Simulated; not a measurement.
# Layer-resolved density of states of VSi₂P₄ monolayer

The density of states of VSi₂P₄ monolayer, projected onto the atoms of each layer (PBE-D3(BJ), 18 × 18 k-points in the plane). Symbols along the top name the layers, the dashed line is the Fermi level. The brightest or darkest 1 % of values share one colour.

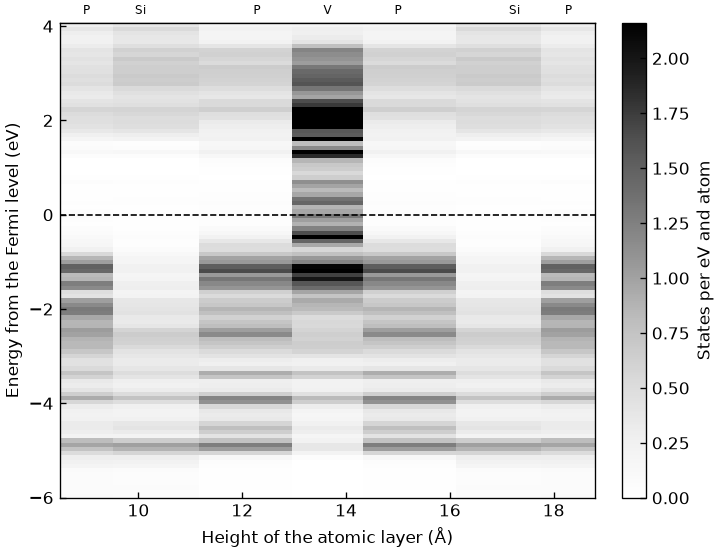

Within 1 eV of the Fermi level the V layer at 13.6 Å has the most states, 1.07 per eV and atom, and the Si layers at 10.0 and 17.2 Å the fewest, 0.05. Only some of the empty bands were computed, so the map stops below the last of them and may lack states near its top. The sheet is a model: the run doesn't tell whether it can be made.

Run time: 52 s on 2 threads of Intel Xeon Platinum 8488C (Sapphire Rapids), shared host (SCF, bands and DOS, PBE-D3(BJ), spin-polarised, VSi2P4, 7 atoms, k-mesh 18×18×1, cutoff 420 eV).
